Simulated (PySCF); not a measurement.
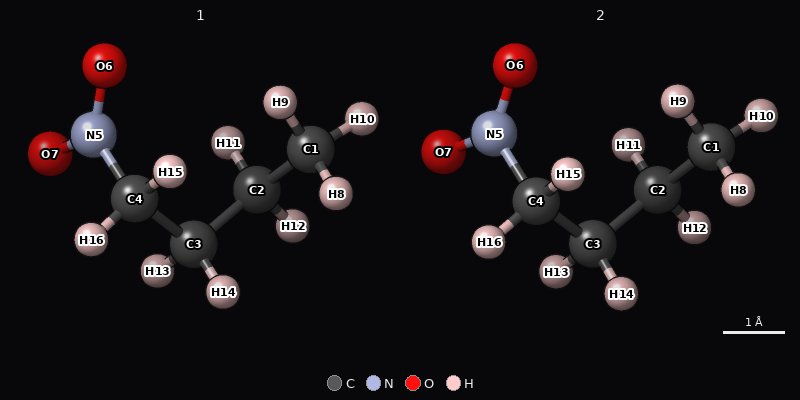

Two geometries of C4H9NO2, drawn at one scale. One is the start of a relaxation, the other its converged end. Style: ball-and-stick. Shown at a tilt.

Theory: PBE0-D3(BJ)/def2-SVP geometry optimisation, gas phase (PySCF). 

Which one is relaxed?

Answer. Structure 2 is the relaxed one. The start comes from GFN2-xTB. Its atoms were then displaced at random by about 0.01 Å. The largest move after the best rigid fit is that of O6, 0.20 Å. Largest moves by element: O 0.20 Å, H 0.08 Å, C 0.05 Å, N 0.03 Å. Some distances before and after: C3–C4 1.568 → 1.521 Å, C4–N5 1.448 → 1.494 Å, C4–H16 1.064 → 1.098 Å, C1–C2 1.494 → 1.521 Å. Bond angles that change, for instance: C3–C4–H15 108.5° → 113.0°, N5–C4–H16 109.6° → 106.1°, N5–C4–H15 108.7° → 106.3°. The energy falls by 0.160 eV in 6 geometry steps.

The PBE0-D3(BJ)/def2-SVP geometry optimisation behind this (16 atoms in its input) took 57 s of wall time on one thread of Arm Neoverse V1, with a peak memory of 0.63 GiB. The host was shared with other jobs.
